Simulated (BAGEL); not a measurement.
# C2H3BClF (SMILES B/C(F)=C\Cl): levels of theory compared

We compute a comparison of 3 runs (B3LYP/6-31G*, PBE0/6-31G*, RI-MP2/6-31G*) of C2H3BClF. 

Program for the calculation: BAGEL 1.2.2.

1 further run of the same task is left out (set aside as unsound or not needed).

### 1 The system as given

The species is C2H3BClF (8 atoms), meant as a singlet with charge 0. As SMILES, `B/C(F)=C\Cl`. Geometry: relaxed at GFN2-xTB.

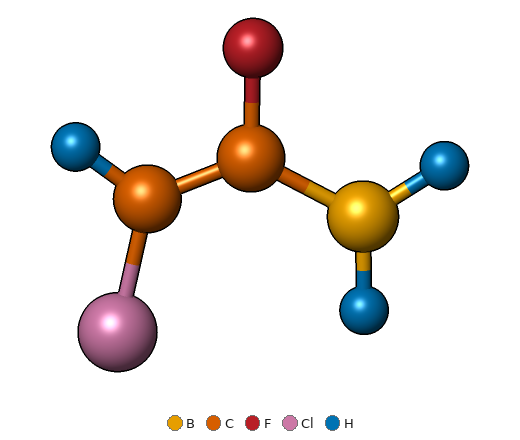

The structure, seen from a chosen angle (boron amber, carbon orange, fluorine red, chlorine pink, hydrogen blue).

### 2 The energy at B3LYP/6-31G(d) (density fitting with qzvpp-jkfit, spherical functions) (run 1)

input.json reads:

```json
{ "bagel": [

{
  "title": "molecule",
  "basis": "6-31gs.json",
  "df_basis": "qzvpp-jkfit",
  "angstrom": "true",
  "geometry": [
    { "atom": "B", "xyz": [       0.033020,       1.359770,      -0.083640 ] },
    { "atom": "C", "xyz": [       0.267800,      -0.084380,       0.395390 ] },
    { "atom": "F", "xyz": [       1.029460,      -0.261080,       1.514990 ] },
    { "atom": "C", "xyz": [      -0.169700,      -1.245090,      -0.126430 ] },
    { "atom": "Cl", "xyz": [      -1.135400,      -1.355620,      -1.511330 ] },
    { "atom": "H", "xyz": [       0.510690,       2.236830,       0.516170 ] },
    { "atom": "H", "xyz": [      -0.615970,       1.545930,      -1.032490 ] },
    { "atom": "H", "xyz": [       0.080090,      -2.196350,       0.327340 ] }
  ]
},

{
  "title": "ks",
  "xc_func": "b3lyp"
},

{
  "title": "print",
  "file": "orbitals.molden",
  "orbitals": "true"
}

]}
```

The basis set 6-31G* is read from a file made from the Basis Set Exchange's data (not shown).

Run with:

```bash
$ BAGEL_NUM_THREADS=1 BAGEL input.json > input.out
```

Log:

```text
* using 1 threads per process

  ===============================================================
  ===============================================================

  *** Geometry ***

  { "atom" : "B", "xyz" : [      0.062399,      2.569593,     -0.158057 ] },
  { "atom" : "C", "xyz" : [      0.506069,     -0.159455,      0.747179 ] },
  { "atom" : "F", "xyz" : [      1.945397,     -0.493370,      2.862916 ] },
[... 4 lines of this table left out ...]
  { "atom" : "H", "xyz" : [      0.151348,     -4.150500,      0.618583 ] },

  Number of auxiliary basis functions:      484

  Since a DF basis is specified, we compute 2- and 3-index integrals:
    o Being stored without compression. Storage requirement is 0.025 GB

  Number of basis functions:       80
  Number of electrons      :       46

    * METHOD: MOLECULE                             0.22

  *** Kohn-Sham DFT ***

    * Removing 15049 points whose weight is below 1.00e-10
    * Grid points: 104199

  === Nuclear Repulsion ===
   189.0280994043

       - DIIS with orbital gradients will be used.

  === KS iteration (b3lyp / 6-31gs.json) ===
      0       -635.27823139          0.12402649           0.34
      1       -581.50083636          0.14947800           0.32
      2       -609.38248868          0.16082017           0.32
[... 17 lines of this table left out ...]
     20       -662.84640456          0.00000000           0.29
    * SCF iteration converged.

    * Permanent dipole moment:
           (    0.092490,     0.296532,     0.105581) a.u.

    * METHOD: KS                                   7.11

    * METHOD: PRINT                                0.01

  ===============================================================
```

Run time: 7.5 s. Hardware: 1 thread of Arm Neoverse V2, shared host; peak memory 0.41 GiB.

### 3 A single-point energy at PBE0/6-31G(d) (density fitting with qzvpp-jkfit, spherical functions) (run 2)

input.json reads:

```json
{ "bagel": [

{
  "title": "molecule",
  "basis": "6-31gs.json",
  "df_basis": "qzvpp-jkfit",
  "angstrom": true,
  "geometry": [
    { "atom": "B", "xyz": [    0.033020,    1.359770,   -0.083640 ] },
    { "atom": "C", "xyz": [    0.267800,   -0.084380,    0.395390 ] },
    { "atom": "F", "xyz": [    1.029460,   -0.261080,    1.514990 ] },
    { "atom": "C", "xyz": [   -0.169700,   -1.245090,   -0.126430 ] },
    { "atom": "Cl", "xyz": [   -1.135400,   -1.355620,   -1.511330 ] },
    { "atom": "H", "xyz": [    0.510690,    2.236830,    0.516170 ] },
    { "atom": "H", "xyz": [   -0.615970,    1.545930,   -1.032490 ] },
    { "atom": "H", "xyz": [    0.080090,   -2.196350,    0.327340 ] }
  ]
},
{ "title": "ks", "xc_func": "pbe0", "charge": 0 },
{ "title": "print", "file": "orbitals.molden", "orbitals": true }

]}
```

The basis set 6-31G* is read from a file made from the Basis Set Exchange's data (not shown).

Run with:

```bash
$ BAGEL_NUM_THREADS=1 BAGEL input.json > input.out
```

Log:

```text
* using 1 threads per process

  ===============================================================
  ===============================================================

  *** Geometry ***

  { "atom" : "B", "xyz" : [      0.062399,      2.569593,     -0.158057 ] },
  { "atom" : "C", "xyz" : [      0.506069,     -0.159455,      0.747179 ] },
  { "atom" : "F", "xyz" : [      1.945397,     -0.493370,      2.862916 ] },
[... 4 lines of this table left out ...]
  { "atom" : "H", "xyz" : [      0.151348,     -4.150500,      0.618583 ] },

  Number of auxiliary basis functions:      484

  Since a DF basis is specified, we compute 2- and 3-index integrals:
    o Being stored without compression. Storage requirement is 0.025 GB

  Number of basis functions:       80
  Number of electrons      :       46

    * METHOD: MOLECULE                             0.21

  *** Kohn-Sham DFT ***

    * Removing 15049 points whose weight is below 1.00e-10
    * Grid points: 104199

  === Nuclear Repulsion ===
   189.0280994043

       - DIIS with orbital gradients will be used.

  === KS iteration (pbe0 / 6-31gs.json) ===
      0       -634.89462949          0.12370711           0.32
      1       -581.56876998          0.14863334           0.31
      2       -609.61223693          0.15882918           0.30
[... 16 lines of this table left out ...]
     19       -662.45042831          0.00000000           0.30
    * SCF iteration converged.

    * Permanent dipole moment:
           (    0.091158,     0.282110,     0.105037) a.u.

    * METHOD: KS                                   6.56

    * METHOD: PRINT                                0.01

  ===============================================================
```

It took 7.2 s on 1 thread of Arm Neoverse V2, shared host; peak memory 0.41 GiB.

### 4 The energy at RI-MP2/6-31G(d) (density fitting with qzvpp-jkfit, spherical functions) (run 3)

calc.json reads:

```json
{ "bagel": [

{
  "title": "molecule",
  "basis": "6-31gs.json",
  "df_basis": "qzvpp-jkfit",
  "angstrom": true,
  "geometry": [
    { "atom": "B", "xyz": [    0.033020,    1.359770,   -0.083640 ] },
    { "atom": "C", "xyz": [    0.267800,   -0.084380,    0.395390 ] },
    { "atom": "F", "xyz": [    1.029460,   -0.261080,    1.514990 ] },
    { "atom": "C", "xyz": [   -0.169700,   -1.245090,   -0.126430 ] },
    { "atom": "Cl", "xyz": [   -1.135400,   -1.355620,   -1.511330 ] },
    { "atom": "H", "xyz": [    0.510690,    2.236830,    0.516170 ] },
    { "atom": "H", "xyz": [   -0.615970,    1.545930,   -1.032490 ] },
    { "atom": "H", "xyz": [    0.080090,   -2.196350,    0.327340 ] }
  ]
},
{
  "title": "hf"
},
{
  "title": "mp2",
  "ncore": 9
}

]}
```

The basis set 6-31G* is read from a file made from the Basis Set Exchange's data (not shown).

Run with:

```bash
$ BAGEL_NUM_THREADS=1 BAGEL calc.json > calc.out
```

Log:

```text
* using 1 threads per process

  ===============================================================
  ===============================================================

  *** Geometry ***

  { "atom" : "B", "xyz" : [      0.062399,      2.569593,     -0.158057 ] },
  { "atom" : "C", "xyz" : [      0.506069,     -0.159455,      0.747179 ] },
  { "atom" : "F", "xyz" : [      1.945397,     -0.493370,      2.862916 ] },
[... 4 lines of this table left out ...]
  { "atom" : "H", "xyz" : [      0.151348,     -4.150500,      0.618583 ] },

[... 23 lines left out ...]
    * SCF iteration converged.
[... 1 line left out ...]
    * Permanent dipole moment:
[... 2 lines left out ...]
    * METHOD: HF                                   1.09

  *** RHF ***

  === Nuclear Repulsion ===
   189.0280994043

      * DIIS with orbital gradients will be used.

  === RHF iteration (6-31gs.json) ===
      0       -661.02801348          0.00000000           0.06
    * SCF iteration converged.

    * Permanent dipole moment:
           (    0.119331,     0.137132,     0.159999) a.u.

  === DF-MP2 calculation ===

    * freezing 9 orbitals
    * 3-index integral transformation done
    * assembly done

      MP2 correlation energy:   -0.6168749607      0.04

      MP2 total energy:       -661.6448884426

    * METHOD: MP2                                  0.18

  ===============================================================
```

Wall time 1.6 s (1 thread of Arm Neoverse V2, shared host); peak memory 0.12 GiB.

### 5 The series

| run | level | frozen core orbitals | energy (Eh) | dipole moment (D) | HOMO energy (eV) | LUMO energy (eV) | wall time |
| --- | --- | --- | --- | --- | --- | --- | --- |
| 1 | B3LYP/6-31G* (density fitting with qzvpp-jkfit, spherical functions) | – | -662.846405 | 0.83 | -7.23 | -2.56 | 7.5 s |
| 2 | PBE0/6-31G* (density fitting with qzvpp-jkfit, spherical functions) | – | -662.450428 | 0.80 | -7.52 | -2.43 | 7.2 s |
| 3 | RI-MP2/6-31G* (density fitting with qzvpp-jkfit, spherical functions) | 9 | -661.644888 | – | – | – | 1.6 s |

### 6 Summary of results

| quantity | value |
| --- | --- |
| run 3: total energy | -661.64489 Eh |
| run 3: correlation energy (9 core orbitals frozen) | -616.9 mEh |

Totals of different functionals can't be ranked against each other. All runs together took 16 s, the longest 7.5 s.
